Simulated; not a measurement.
# Y on Pd(111): the work function

The potential energy of an electron, averaged over planes parallel to the surface, for a clean slab of Pd(111) and one with Y on its upper face (PBE). Zero is each slab's Fermi level.

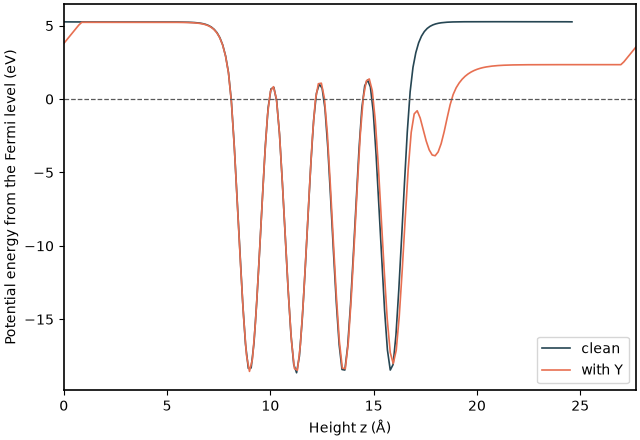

There is one Y atom to 26.2 Å² of surface. Y lowers the work function of the covered face from 5.27 to 2.34 eV; the bare lower face of the same slab stays at 5.23 eV. A drop means that the layer carries a dipole with its positive end outwards, of 0.42 e Å for each adsorbate. The slopes at the cell's edges are the counter-step of the dipole correction.

Values given without a source come from calculations.

Wall times of the underlying runs (PBE, cutoff 420 eV), all on 4 threads of Arm Neoverse V2, shared host:

| run | formula | atoms | k-mesh | wall time |
| --- | --- | --- | --- | --- |
| relaxation of atoms | Pd | 4 | 12×12×1 | 9 s |
| relaxation of atoms and DOS | YPd16 | 17 | 6×6×1 | 4.3 min |
